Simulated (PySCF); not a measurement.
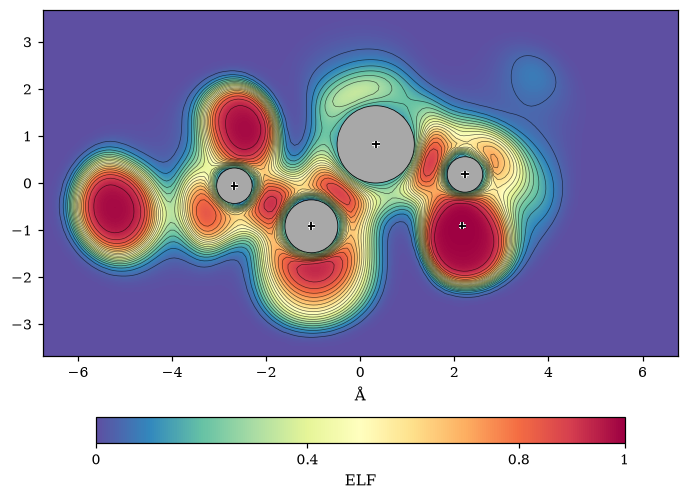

The ELF on a plane through atoms (crosses mark nuclei in the plane; grey discs cover the cores).

Level of theory: CAM-B3LYP/def2-SVPD, SCF density, gas phase in PySCF.

Candidates:
A. C2H10B2GeS (SMILES BC[S][GeH2][CH2]B)
B. C4H6F2O2Si (SMILES CC([SiH2]OC=O)=C(F)F)
C. C4H8B2 (SMILES B/C=C/C(B)=C)

Question: Which candidate gave the map?

Answer: Candidate A: C2H10B2GeS on the plane of atoms S3, Ge4 and C5, which holds C, S, Ge and H. C–S (1.85 Å): the ELF peaks at about 0.90 between the atoms (a covalent bond). C–Ge (2.00 Å): the ELF peaks at about 0.90 between the atoms; a covalent bond.

Cost: 3 timed runs behind this (TDDFT CAM-B3LYP/def2-SVPD; inputs of 14 to 16 atoms) took 83 s to 3.4 min of wall time each, on one thread of Intel Xeon at 2.5 GHz. The hosts were shared, so the times are rough.
